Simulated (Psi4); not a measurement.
Single-point calculation of CCl$_{4}$

System: CCl$_{4}$ (carbon tetrachloride), SMILES ClC(Cl)(Cl)Cl.
Method: MP2/def2-TZVPP, RHF (Psi4 1.11).

The geometry comes from this level: GFN2-xTB.

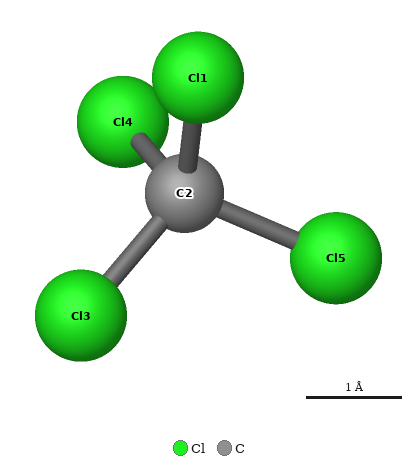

Fig. 1: The input geometry (ball-and-stick view, seen at a tilt; atoms are numbered from 1 in the order of the input). Bond lengths as drawn: C–Cl 1.77 Å.

## Input file (ccl4.in)
```
memory 1.6 GB

molecule system {
  Cl    -0.670280     0.147370     1.630230
  C     -0.000110     0.000140    -0.000110
  Cl     1.447100    -1.016220     0.047530
  Cl    -1.202890    -0.736450    -1.067600
  Cl     0.426170     1.605160    -0.610050
  symmetry c1
}

set basis def2-TZVPP
set scf_type df
set num_frozen_docc 21
set diis_max_vecs 4

energy_value, wavefunction = energy('mp2', return_wfn=True)
```

Machine: 1 thread of AMD EPYC (Zen 5), 64 GiB of memory available, shared host.

Run as:
```bash
psi4 ccl4.in ccl4.out -n 1
```

## Log
```
Psi4 1.11 release

   => Loading Basis Set <=

    Name: DEF2-TZVPP
    Role: ORBITAL
    Keyword: BASIS

         ---------------------------------------------------------
                                   SCF
                              RHF Reference
                        1 Threads,   1525 MiB Core
         ---------------------------------------------------------

  ==> Geometry <==

    Molecular point group: c1
    Full point group: C1

    Geometry (in Angstrom), charge = 0, multiplicity = 1:

       Center              X                  Y                   Z               Mass
    ------------   -----------------  -----------------  -----------------  -----------------
         CL          -0.670294333362     0.147391172877     1.630213364168    34.968852682000
         C           -0.000124333362     0.000161172877    -0.000126635832    12.000000000000
         CL           1.447085666638    -1.016198827123     0.047513364168    34.968852682000
         CL          -1.202904333362    -0.736428827123    -1.067616635832    34.968852682000
         CL           0.426155666638     1.605181172877    -0.610066635832    34.968852682000

  Running in c1 symmetry.

  Rotational constants: A =      0.05778  B =      0.05777  C =      0.05776 [cm^-1]
  Rotational constants: A =   1732.22960  B =   1731.86192  C =   1731.61636 [MHz]
  Nuclear repulsion =  439.696964263385098

  Charge       = 0
  Multiplicity = 1
  Electrons    = 74
  Nalpha       = 37
  Nbeta        = 37

  ==> Algorithm <==

  SCF Algorithm Type is DF.
  DIIS enabled.
  MOM disabled.
  Fractional occupation disabled.
  Guess Type is SAD.
  Energy threshold   = 1.00e-08
  Density threshold  = 1.00e-08
  Integral threshold = 1.00e-12

  ==> Primary Basis <==

  Basis Set: DEF2-TZVPP
    Blend: DEF2-TZVPP
    Number of shells: 67
    Number of basis functions: 199
    Number of Cartesian functions: 228
    Spherical Harmonics?: true
    Max angular momentum: 3

   => Loading Basis Set <=

    Name: (DEF2-TZVPP AUX)
    Role: JKFIT
    Keyword: DF_BASIS_SCF

  ==> Integral Setup <==

  DFHelper Memory: AOs need 0.173 GiB; user supplied 1.118 GiB.
  SCF_SUBTYPE=INCORE selected. In-core MEM_DF algorithm will be used.
  Using in-core AOs.

  ==> MemDFJK: Density-Fitted J/K Matrices <==

    J tasked:                   Yes
    K tasked:                   Yes
    wK tasked:                   No
    Memory [MiB]:              1144
    Algorithm:                 Core
    Schwarz Cutoff:           1E-12
    Mask sparsity (%):       6.3584
    Fitting Condition:        1E-10

   => Auxiliary Basis Set <=

  Basis Set: (DEF2-TZVPP AUX)
    Blend: DEF2-UNIVERSAL-JKFIT
    Number of shells: 177
    Number of basis functions: 587
    Number of Cartesian functions: 709
    Spherical Harmonics?: true
    Max angular momentum: 4

  Minimum eigenvalue in the overlap matrix is 2.3917688669E-03.
  Reciprocal condition number of the overlap matrix is 4.2873299720E-04.
    Using symmetric orthogonalization.

  ==> Pre-Iterations <==

  SCF Guess: Superposition of Atomic Densities via on-the-fly atomic UHF (no occupation information).

   -------------------------
    Irrep   Nso     Nmo
   -------------------------
     A        199     199
   -------------------------
    Total     199     199
   -------------------------

  ==> Iterations <==

                           Total Energy        Delta E     RMS |[F,P]|

   @DF-RHF iter SAD: -1875.92860187312567   -1.87593e+03   0.00000e+00
   @DF-RHF iter   1: -1875.75697288224183    1.71629e-01   2.59968e-03 DIIS/ADIIS
   @DF-RHF iter   2: -1875.79620709490791   -3.92342e-02   2.33944e-03 DIIS/ADIIS
   @DF-RHF iter   3: -1875.88185331932777   -8.56462e-02   2.74548e-04 DIIS/ADIIS
   @DF-RHF iter   4: -1875.88443514244136   -2.58182e-03   9.77795e-05 DIIS
   @DF-RHF iter   5: -1875.88495375607999   -5.18614e-04   1.87174e-05 DIIS
   @DF-RHF iter   6: -1875.88497339430842   -1.96382e-05   3.62882e-06 DIIS
   @DF-RHF iter   7: -1875.88497405110274   -6.56794e-07   7.75389e-07 DIIS
   @DF-RHF iter   8: -1875.88497406216879   -1.10660e-08   4.70439e-07 DIIS
   @DF-RHF iter   9: -1875.88497406606166   -3.89286e-09   8.76312e-08 DIIS
   @DF-RHF iter  10: -1875.88497406630540   -2.43745e-10   2.36195e-08 DIIS
   @DF-RHF iter  11: -1875.88497406632041   -1.50067e-11   8.25086e-09 DIIS
  Energy and wave function converged.

  ==> Post-Iterations <==

    Orbital Energies [Eh]
    ---------------------

    Doubly Occupied:

       1A   -104.873280     2A   -104.873279     3A   -104.873260
       4A   -104.873236     5A    -11.495242     6A    -10.601443
       7A    -10.601436     8A    -10.601421     9A    -10.601393
      10A     -8.068233    11A     -8.068226    12A     -8.068214
      13A     -8.068187    14A     -8.066347    15A     -8.066347
      16A     -8.066342    17A     -8.066342    18A     -8.066329
      19A     -8.066329    20A     -8.066302    21A     -8.066302
      22A     -1.281085    23A     -1.126988    24A     -1.126971
      25A     -1.126922    26A     -0.833559    27A     -0.657702
      28A     -0.657698    29A     -0.657667    30A     -0.531114
      31A     -0.531098    32A     -0.487961    33A     -0.487951
      34A     -0.487912    35A     -0.459446    36A     -0.459433
      37A     -0.459410

    Virtual:

      38A      0.099589    39A      0.157811    40A      0.157862
      41A      0.157898    42A      0.237707    43A      0.341139
      44A      0.341144    45A      0.341154    46A      0.403325
      47A      0.403342    48A      0.403367    49A      0.447363
      50A      0.447382    51A      0.481585    52A      0.481601
      53A      0.496337    54A      0.496392    55A      0.496408
      56A      0.518186    57A      0.518197    58A      0.518206
      59A      0.545169    60A      0.553072    61A      0.553088
      62A      0.553104    63A      0.630980    64A      0.631005
      65A      0.631022    66A      0.681600    67A      0.681620
      68A      0.835768    69A      0.835781    70A      0.835887
      71A      0.844319    72A      0.844373    73A      0.844406
      74A      0.939065    75A      0.939074    76A      0.939106
      77A      0.951188    78A      1.240232    79A      1.240269
      80A      1.240363    81A      1.272945    82A      1.294388
      83A      1.294392    84A      1.294487    85A      1.334257
      86A      1.334278    87A      1.673435    88A      1.966576
      89A      1.966624    90A      1.966670    91A      1.970050
      92A      1.970061    93A      2.022132    94A      2.022152
      95A      2.022159    96A      2.067811    97A      2.067838
      98A      2.067846    99A      2.076874   100A      2.076899
     101A      2.076932   102A      2.084086   103A      2.105679
     104A      2.105699   105A      2.148361   106A      2.148394
     107A      2.148464   108A      2.233924   109A      2.233966
     110A      2.233996   111A      2.279231   112A      2.279269
     113A      2.279305   114A      2.370073   115A      2.376970
     116A      2.376991   117A      2.389034   118A      2.389050
     119A      2.389065   120A      2.391488   121A      2.401623
     122A      2.401678   123A      2.401696   124A      2.481256
     125A      2.481268   126A      2.481280   127A      2.526730
     128A      2.526878   129A      2.526948   130A      2.529227
     131A      2.529268   132A      2.529506   133A      2.536373
     134A      2.536385   135A      2.565119   136A      2.565214
     137A      2.565309   138A      2.590048   139A      2.590065
     140A      2.590209   141A      2.705065   142A      2.914479
     143A      2.914578   144A      2.914875   145A      3.152550
     146A      3.152561   147A      3.372609   148A      3.392069
     149A      3.392190   150A      3.392307   151A      3.834897
     152A      3.835013   153A      3.835204   154A      3.904389
     155A      3.904536   156A      3.957490   157A      3.957570
     158A      3.957651   159A      4.328335   160A      4.328379
     161A      4.328437   162A      4.510550   163A      8.589314
     164A      8.589325   165A      8.612017   166A      8.612049
     167A      8.612060   168A      8.638647   169A      8.638669
     170A      8.638682   171A      8.668644   172A      8.668663
     173A      8.726386   174A      8.726457   175A      8.726509
     176A      8.787415   177A      8.787432   178A      8.787559
     179A      8.839057   180A      8.874518   181A      8.874573
     182A      8.874614   183A     11.467758   184A     11.467773
     185A     11.467812   186A     11.479707   187A     11.479713
     188A     11.479753   189A     11.562179   190A     11.562190
     191A     11.992628   192A     11.992709   193A     11.992790
     194A     12.064901   195A     22.610020   196A     25.999550
     197A     25.999951   198A     26.000357   199A     26.037068

    Final Occupation by Irrep:
              A
    DOCC [    37 ]
    NA   [    37 ]
    NB   [    37 ]

  @DF-RHF Final Energy: -1875.88497406632041

   => Energetics <=

    Nuclear Repulsion Energy =            439.6969642633850981
    One-Electron Energy =               -3468.0230600284189677
    Two-Electron Energy =                1152.4411216987132320
    Total Energy =                      -1875.8849740663204102

Computation Completed

Properties will be evaluated at   0.000000,   0.000000,   0.000000 [a0]

Properties computed using the SCF density matrix

 Multipole Moments:

 ------------------------------------------------------------------------------------
     Multipole            Electronic (a.u.)      Nuclear  (a.u.)        Total (a.u.)
 ------------------------------------------------------------------------------------

 L = 1.  Multiply by 2.5417464519 to convert [e a0] to [Debye]
 Dipole X            :         -0.0003870           -0.0000391           -0.0004261
 Dipole Y            :         -0.0000239            0.0000506            0.0000267
 Dipole Z            :          0.0000064           -0.0000398           -0.0000334
 Magnitude           :                                                    0.0004282

 ------------------------------------------------------------------------------------

	total time  =          2 seconds =       0.03 minutes

  //>>>>>>>>>>>>>>>>>>>>>>>>>>>>>>>>>>>//
  //               DFMP2               //
  //<<<<<<<<<<<<<<<<<<<<<<<<<<<<<<<<<<<//

   => Loading Basis Set <=

    Name: (DEF2-TZVPP AUX)
    Role: RIFIT
    Keyword: DF_BASIS_MP2

	 --------------------------------------------------------
	                          DF-MP2
	      2nd-Order Density-Fitted Moller-Plesset Theory
	              RMP2 Wavefunction,   1 Threads

	 --------------------------------------------------------

   => Auxiliary Basis Set <=

  Basis Set: (DEF2-TZVPP AUX)
    Blend: DEF2-TZVPP-RI
    Number of shells: 154
    Number of basis functions: 568
    Number of Cartesian functions: 723
    Spherical Harmonics?: true
    Max angular momentum: 4

	 --------------------------------------------------------
	                 NBF =   199, NAUX =   568
	 --------------------------------------------------------
	   CLASS    FOCC     OCC    AOCC    AVIR     VIR    FVIR
	   PAIRS      21      37      16     162     162       0
	 --------------------------------------------------------

	-----------------------------------------------------------
	 ==================> DF-MP2 Energies <====================
	-----------------------------------------------------------
	 Reference Energy          =   -1875.8849740663204102 [Eh]
	 Singles Energy            =      -0.0000000000000000 [Eh]
	 Same-Spin Energy          =      -0.2418948822983612 [Eh]
	 Opposite-Spin Energy      =      -0.6864600598728884 [Eh]
	 Correlation Energy        =      -0.9283549421712496 [Eh]
	 Total Energy              =   -1876.8133290084915643 [Eh]
	-----------------------------------------------------------
	 ================> DF-SCS-MP2 Energies <==================
	-----------------------------------------------------------
	 SCS Same-Spin Scale       =       0.3333333333333333 [-]
	 SCS Opposite-Spin Scale   =       1.2000000000000000 [-]
	 SCS Same-Spin Energy      =      -0.0806316274327871 [Eh]
	 SCS Opposite-Spin Energy  =      -0.8237520718474660 [Eh]
	 SCS Correlation Energy    =      -0.9043836992802531 [Eh]
	 SCS Total Energy          =   -1876.7893577656006983 [Eh]
	-----------------------------------------------------------

	total time  =          1 seconds =       0.02 minutes

    Psi4 run time: 0:00:02.92
```

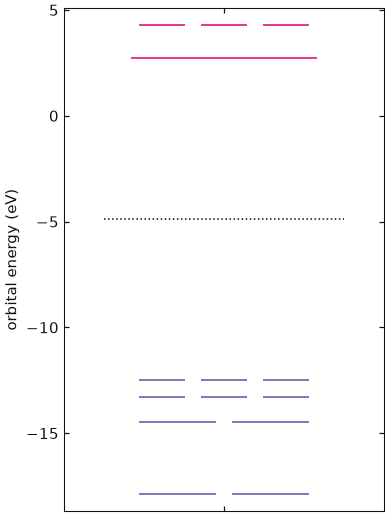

Fig. 2: Orbital energies near the frontier (SCF reference); the dotted line parts filled from empty levels, and levels within 0.02 eV of each other stand side by side. Highest filled −12.50 eV, lowest empty 2.71 eV, 15.21 eV apart.

## Key numbers

```csv
quantity,value
outcome,converged
total energy,−1876.813329 hartree
SCF energy,−1875.884974 hartree
MP2 energy,−1876.813329 hartree
correlation energy,−0.928355 hartree
basis functions,199
HOMO of the SCF reference,−12.50 eV
LUMO of the SCF reference,2.71 eV
wall time,3.6 s
peak memory,0.41 GiB
```
